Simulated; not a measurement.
# A thicker film of AlP (110) from two thinner ones

In a field along its normal an insulating film takes a dipole p. Written as a length, p/(ε₀AE), it should grow by 1 − 1/ε for each ångström added.

How it was computed: unnamed code, plane waves with PAW datasets (the program's set soft_2), PBE; zincblende films relaxed at a bulk in-plane lattice constant near the measured one, then held in weak fields of both signs with a dipole correction (A is the cell's area, E the outer field).

```tsv
run	distance between the outer atoms (Å)	p/(ε₀AE) (Å)
5 units	8.206	9.401
8 units	14.096	14.571
12 units	21.926	?
```

Q: Estimate the withheld value from the rows shown.

Two rows fix a line: slope = (14.571 − 9.401) / (14.096 − 8.206) = 0.8778, intercept 2.1977. That slope means ε = 1/(1 − 0.8778) = 8.18. At 21.926 it gives 0.8778 × 21.926 + 2.1977 = 21.444 Å, beyond the rows fitted. Rounding of the rows alone allows about ±0.003 Å there; two rows can't show whether the line holds.

The run itself gives 21.441 Å: a miss of −0.003 Å, or 0.0 % of the value. The length is met to within 1 %, though ε is more sensitive than the length: the two thickest films give ε = 8.16.

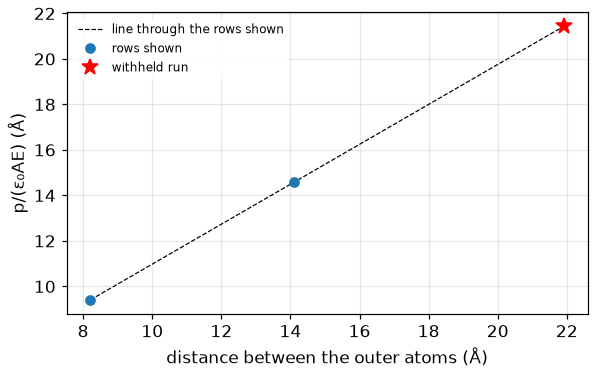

The fit and the withheld run.

**Limits.** This is the electronic response alone. A unit is one step of the cut along the normal (a plane, a pair of planes or a cell), and the layers relax along it, away from their bulk spacing where the functional's lattice constant differs from the one held.

Wall times in the study that this comes from, which may hold more runs than are used here (AlP), all on 4 threads of Arm Neoverse V2, shared host:

| run | level | atoms | k-mesh | cutoff | runs | wall time |
| --- | --- | --- | --- | --- | --- | --- |
| relaxation of atoms | PBE | 10 | 8×6×1 | 420 eV | 3 | 21 to 42 s each |
| SCF | PBE | 10 | 8×6×1 | 420 eV | 3 | 11 to 12 s each |
| relaxation of atoms | PBE | 16 | 8×6×1 | 420 eV | 1 | 86 s |
| SCF | PBE | 16 | 8×6×1 | 420 eV | 3 | 23 to 26 s each |
| relaxation of atoms | PBE | 24 | 8×6×1 | 420 eV | 3 | 100 s to 3.3 min each |
| SCF and DOS | PBE | 24 | 8×6×1 | 420 eV | 1 | 51 s |
| SCF | PBE | 24 | 8×6×1 | 420 eV | 2 | 56 s each |
| SCF and bands | PBE | 2 | 10×10×10 | 420 eV | 1 | 1.1 s |
| align-bands (post-processing) | PBE | 24 | – | – | 2 | 0.05 to 0.06 s each |
| SCF | HSE06 | 2 | 6×6×6 | 420 eV | 1 | 3.4 s |

[Logs are printed without paths, hosts, clocks, repeated set-up lines and the standing remarks that a program may print on its own settings, such as how far it seeks lower states.]
